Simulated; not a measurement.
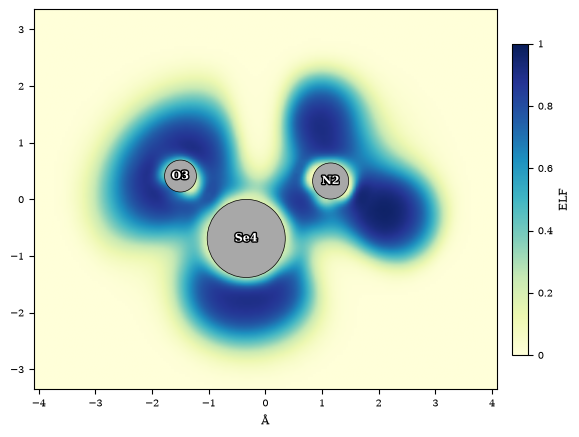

FH$_{2}$NOSe. Electron localisation function on the plane of atoms N2, Se4 and O3. Grey discs cover the atomic cores.

Geometry: PBE0-D3(BJ)/def2-SVP.

Level of theory: isolated molecule in a Gaussian basis; Kohn-Sham density functional theory, functional PBE0.

```yaml
atoms:
  - { symbol: F, position_ang: [-0.2083, -2.8265, -1.8929] }
  - { symbol: N, position_ang: [-1.0817, -0.3485, -1.2774] }
  - { symbol: O, position_ang: [1.4026, -1.0551, -0.6769] }
  - { symbol: Se, position_ang: [-0.0753, -1.6537, -0.5489] }
  - { symbol: H, position_ang: [-1.9862, -0.6633, -1.6265] }
  - { symbol: H, position_ang: [-0.5488, 0.1474, -1.9943] }
```

Q: Read the bonding off the picture.

A: The plane passes through N, O and Se nuclei.
Se–O (1.60 Å): the ELF peaks at about 0.80 in the valence shell of O, 0.6 Å from its nucleus, and is about 0.50 at the midpoint.
Se–N (1.80 Å): the ELF peaks at about 0.85 between the atoms, as expected for a covalent bond.
The ELF also peaks beside Se4 and O3, away from the bonds: lone-pair regions.

Cost: the run behind this (6 atoms in its input) took 5.1 s of wall time on 2 threads of Arm Neoverse V1. Command: `dft run input.yaml --threads 2 --pin off --max-ram 4350MiB --events-out events.jsonl --progress --plain --runs-dir runs`. The host was shared, and the program was a development build.
